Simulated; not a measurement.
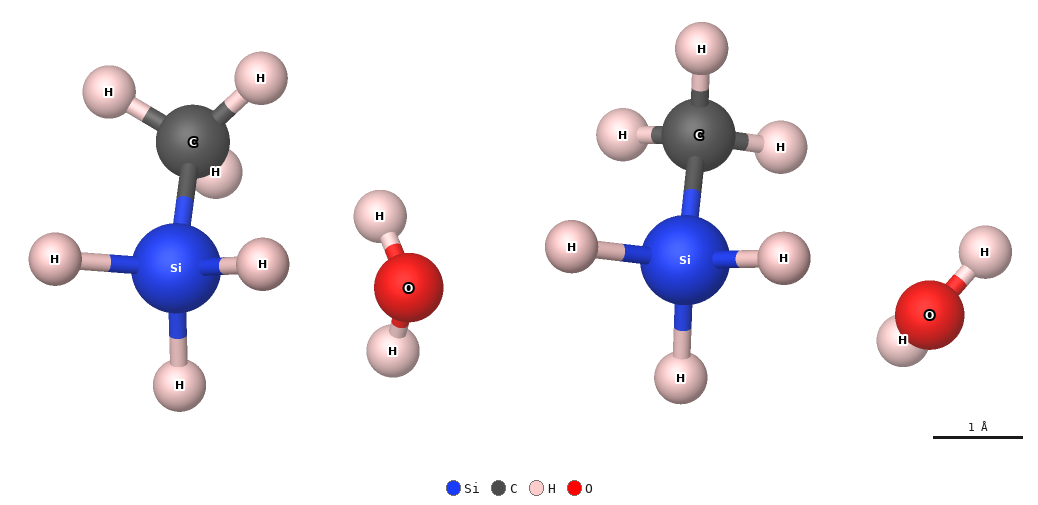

Two geometries of CH8OSi, drawn at one scale. One is the start of a relaxation, the other its converged end. A ball-and-stick model, seen at a tilt.

These are results of an electronic-structure code, RKS B3LYP-D4/def2-SVP, not measurements. Settings: no spin polarisation; force threshold 0.03 eV/Å; at most 50 steps.

**Which of the two is the end point?**

The right one is the relaxed one. The run was meant to prepare an end point of a later path (reaction) calculation, from a guessed geometry; whether the relaxed structure still is that end point isn't judged here. Over 15 accepted moves (20 points after the start) the energy falls by 0.135 eV. The largest force component goes from 0.76 to 0.0036 eV/Å. The line search rejected the trial steps at points 2, 5, 11, 14, 17 of the run, counted from 0. The forces were under the threshold at step 16 (counted from 0), but the run went on from there. An H atom moves most after the best rigid fit: 1.05 Å. Largest moves by element: H 1.05 Å, O 0.41 Å, C 0.18 Å, Si 0.18 Å. Near-neighbour distances that change, for instance: H–O 0.983 → 0.967 Å, C–Si 1.884 → 1.888 Å. Bond angles that change, for instance: Si–C–H 112.4° → 108.8°, H–C–H 106.5° → 108.8°. Among other motions, groups turn about C–Si by about 55°. The run took 30 s on 2 threads of AMD EPYC 7B13 (Zen 3), on a shared host, peak memory 0.18 GiB.
